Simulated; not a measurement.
**La3Tl: single-point calculation**

- system: La3Tl (Pm-3m, 4 atoms in the cell)
- method: DFT PBE, scalar-relativistic, plane waves, PAW, no spin polarisation

The structure was built on a prototype by a generator; it need not be a known phase. Figures and captions count atoms from 1; the log counts them from 0 in places.

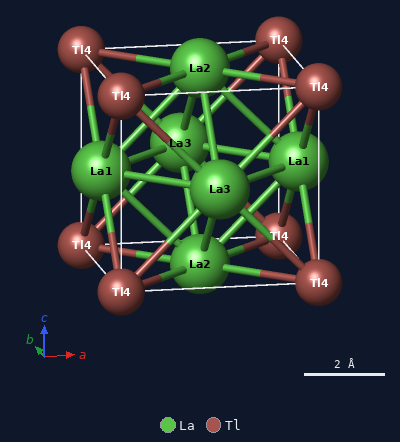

**Figure 1.** The input geometry (ball-and-stick view of the cell of the calculation, seen slightly off an axis; atoms are numbered from 1 in the order of the input). An atom can appear more than once, as a periodic image.

The input
```yaml
crystal:
  lattice:
    - [5.07681316, 0.0, 0.0]
    - [0.0, 5.07681316, 0.0]
    - [0.0, 0.0, 5.07681316]
  atoms:
    - { symbol: La, position: [0.0, 0.5, 0.5] }
    - { symbol: La, position: [0.5, 0.5, 0.0] }
    - { symbol: La, position: [0.5, 0.0, 0.5] }
    - { symbol: Tl, position: [0.0, 0.0, 0.0] }
basis:
  ecutwfc: 420
kpoints:
  mp_grid: { grid: [4, 4, 4] }
hamiltonian:
  xc: pbe
scf:
  occupations: { method: gaussian, width: 0.1 }
output:
  forces: true
  stress: true
  eigenvalues: true
```

Hardware: 8 threads of AMD EPYC (Zen 5), 32 GiB of memory available, shared host.

Launch command:
```bash
dft run input.yaml --threads 8 --pin off --max-ram 14336MiB --backend cpu --events-out ev --progress --plain --runs-dir out
```

Log
```
Engine: dft, x86_64-unknown-linux-gnu
Pseudopotentials: kind: paw
Pseudopotential: La, paw, valence charge 11, recommended cutoff 420 eV (normal), La.paw
Pseudopotential: Tl, paw, valence charge 13, recommended cutoff 420 eV (normal), Tl.paw
Functional definition: PBE
  parameter kappa = 0.804
  parameter beta = 0.06672455060314922
  exchange = pbe_x(kappa = kappa, mu = beta*pi^2/3)
  correlation = pbe_c(beta = beta)
Crystal: 4 atoms, lattice volume = 130.850 Å³
Basis set: ecut = 420 eV, 2517 PW (Γ), exchange–correlation on 72×72×72 points (8 copies of the dense FFT grid, shifted against one another)
Bands: 28, of which v1, the nominal top of the filled ones, is band 23 counted from 1 (22 counted from 0)
Symmetry: 48 space group operations
Space group: Pm-3m (ITA 221), of the structure as read, at distance tolerance 5.1e-5 Å
k-points: 10 of 64
Non-local potential: La, projectors of the file, l = 0: 3, l = 1: 2, l = 2: 2, l = 3: 3
Non-local potential: Tl, projectors of the file, l = 0: 2, l = 1: 2, l = 2: 2, l = 3: 1
PAW form: soft (Blöchl's): semilocal exchange-correlation on the pseudo side does not see the compensation charge
PAW one-centre angular grid: La, 590 points (default); XC on 64 Gauss nodes
PAW one-centre angular grid: Tl, 590 points (default); XC on 64 Gauss nodes
Initial density: superposition of atomic densities (neutral atoms: chi_scale 0, normalization atom), corrected by the library's trained network
Initial wavefunctions: pseudopotential atomic-orbital guess
Functional: x = pbe(κ = 0.804, μ = 0.2195149727645171), c = pbe(β = 0.06672455060314922)
SCF iter   1: F=—  HF=-30195.365415 eV  |F-HF|=—  |Δ(HF+E_count)|=         —  Δρ=2.77e-3  dr2=1.97e-2  ethr=1.77e-3  ⟨swp⟩=5.3  Hψ=1291  notcnv=0
preconditioner: auto → Kerker (q_TF=auto, 2.292 Å⁻¹)  [metal: Δε(μ)=0.022 eV  Ē_g=11.458 eV  σ=0.100 eV  W_gap=0.13  n_scr=26 (ndim 8)  ℏωp=20.5 eV  f_vac=0.000  D(μ)=9.59/eV (n_scr^D=92)]
SCF iter   2: F=—  HF=-30195.361583 eV  |F-HF|=—  |Δ(HF+E_count)|=   3.83e-3  Δρ=1.72e-3  dr2=8.11e-3  ethr=4.29e-5  ⟨swp⟩=2.0  Hψ=484  notcnv=0
SCF iter   3: F=—  HF=-30195.360281 eV  |F-HF|=—  |Δ(HF+E_count)|=   1.30e-3  Δρ=3.29e-4  dr2=1.90e-4  ethr=1.76e-5  ⟨swp⟩=2.0  Hψ=370  notcnv=0  defer=1
SCF iter   4: F=—  HF=-30195.360277 eV  |F-HF|=—  |Δ(HF+E_count)|=   3.55e-6  Δρ=7.70e-5  dr2=1.00e-5  ethr=4.14e-7  ⟨swp⟩=2.0  Hψ=331  notcnv=0  defer=1
SCF iter   5: F=—  HF=-30195.360361 eV  |F-HF|=—  |Δ(HF+E_count)|=   8.34e-5  Δρ=2.08e-5  dr2=7.15e-7  ethr=2.18e-8  ⟨swp⟩=2.3  Hψ=485  notcnv=0  defer=1
SCF iter   6: F=-30195.360361 eV  HF=-30195.360361 eV  |F-HF|=1.50e-8  |Δ(HF+E_count)|=   2.00e-8  Δρ=5.26e-6  dr2=3.67e-8  ethr=2.17e-10  ⟨swp⟩=9.3  Hψ=1492  notcnv=0
SCF 1 converged in 6 iterations: F = -30195.360361 eV  dr2 = 3.67e-8
  greatest PAW one-centre occupation: 0.973 electrons in one spin orbital (limit 2), on the La atom at site 1 (counted from 0), in its partial waves of l = 0
```

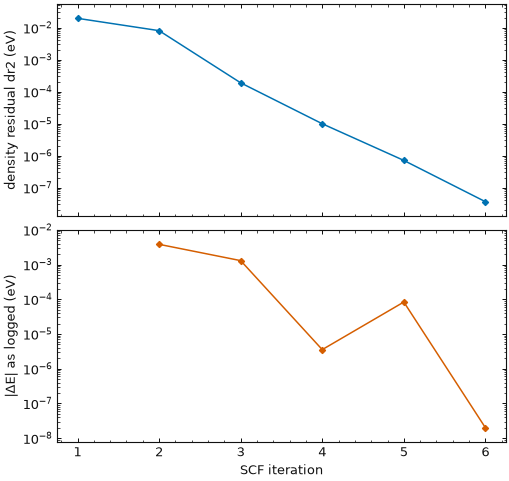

**Figure 2.** Convergence of the self-consistent field: density residual dr2 and size of the energy change against the SCF iteration. The residual falls at every step.

```
SCF converged after 6 iterations
Free energy (F): -30195.360361 eV
Harris-Foulkes:  -30195.360361 eV  (|F-HF|=1.50e-8)
Internal energy: -30195.314405 eV  (E = F + TS)
E sigma→0 (E₀):  -30195.337383 eV
Entropy (-TS):   -0.045956 eV (-11.489 meV/atom)
Fermi energy:    11.713634 eV
--- Per-component energies (eV) ---
  E_band       = -83.797528
  E_kinetic    = 916.488033
  E_local      = -1849.377264  (includes V_loc(G=0)·N_el)
  E_nonlocal   = 600.315282
  E_hartree    = 649.893040
  E_xc         = -649.120385
  E_vxc        = -585.933335  (∫ρ·V_xc dr)
  E_paw        = -26414.283451  (= ΣΔE_a)
  E_vpaw       = -465.072969  (= ΣTr[D̂ρ^β])
  E_aug_tail   = 0.000033  (compensation charges beyond the density's cutoff)
  E_ewald      = -3449.229694
  E_smearing   = -0.045956  (= −TS)
  E_closure    = -0.000000  (closes the sum)
  Σ components = -30195.360361   (vs F -30195.360361, Δ=0.00e0)
--- Forces (eV/Å), atoms counted from 1 ---
  atom   1  La     0.00000000     0.00000000     0.00000000
  atom   2  La     0.00000000    -0.00000000     0.00000000
  atom   3  La     0.00000000    -0.00000000     0.00000000
  atom   4  Tl    -0.00000000     0.00000000    -0.00000000
  max |Σ_I F_I| component: 3.00e-29 eV/Å
--- Stress (GPa, compression-positive) ---
        0.137328       0.000000       0.000000
        0.000000       0.137328       0.000000
        0.000000       0.000000       0.137328
  P = ⅓ Tr σ = 0.1373 GPa (1.373 kbar)
--- Band table (eV; the first three rows and the last of 10) ---
  k-point 0: bands = ["-21.1599", "-20.8450", "-20.8450", "-5.4054", "-5.4054", "-5.4054", "-4.5542", "-4.5542", "-4.5542", "-4.1233", "-4.1233", "-4.1233", "0.7737", "0.7737", "0.7737", "0.7854", "0.7854", "4.9398", "9.0411", "10.9184", "10.9184", "10.9184", "10.9837", "10.9837", "12.5565", "12.5565", "12.5565", "13.0950"]
  k-point 1: bands = ["-21.1205", "-20.8859", "-20.8444", "-5.3120", "-5.3120", "-5.2575", "-4.6076", "-4.6076", "-4.5833", "-4.3583", "-4.1952", "-4.1952", "0.7749", "0.8012", "0.8012", "0.8020", "0.8072", "5.3164", "9.5797", "10.2208", "11.0166", "11.0378", "11.0378", "11.5309", "12.3909", "12.4817", "12.4817", "12.9776"]
  k-point 2: bands = ["-21.0563", "-20.9517", "-20.8437", "-5.1823", "-5.1823", "-4.8953", "-4.8046", "-4.7055", "-4.7055", "-4.6120", "-4.2582", "-4.2582", "0.7762", "0.8187", "0.8284", "0.8287", "0.8287", "5.7994", "9.2276", "10.4519", "11.0121", "11.0121", "11.1332", "12.4268", "12.7834", "12.8272", "12.8963", "12.8963"]
  k-point 9: bands = ["-20.9479", "-20.9479", "-20.9479", "-5.8780", "-5.2916", "-5.2916", "-5.2916", "-4.1759", "-4.1759", "-4.1160", "-4.1160", "-4.1160", "0.7764", "0.7764", "0.7764", "0.8292", "0.8292", "5.3308", "10.6548", "10.6548", "10.6548", "12.0269", "12.0269", "12.0269", "12.9018", "13.0844", "13.0844", "13.0844"]
```

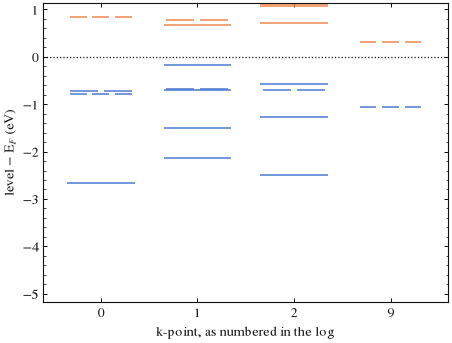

**Figure 3.** Kohn–Sham levels near the Fermi level (dotted) at the few k-points that the log prints; levels within 0.02 eV of each other stand side by side. The system is metallic on the full mesh.

Key numbers

```json
{"quantity": "outcome", "value": "converged"}
{"quantity": "space group (tolerance 0.01 Å)", "value": "Pm-3m (221)"}
{"quantity": "electrons treated", "value": "46"}
{"quantity": "free energy", "value": "−30195.3604 eV"}
{"quantity": "Fermi energy", "value": "11.714 eV"}
{"quantity": "gap on the k-point mesh", "value": "none (metallic)"}
{"quantity": "pressure", "value": "0.14 GPa"}
{"quantity": "largest force (length of the vector)", "value": "under 0.001 eV/Å"}
{"quantity": "peak memory", "value": "0.61 GiB"}
```

Notes

Spin–orbit coupling is left out, which matters for Tl.

Timing: the PBE single point behind this (4 atoms in its input) took 0.27 s of wall time on 8 threads of AMD EPYC 9R45 (Zen 5). The machine was shared with other jobs. The program was a development build.
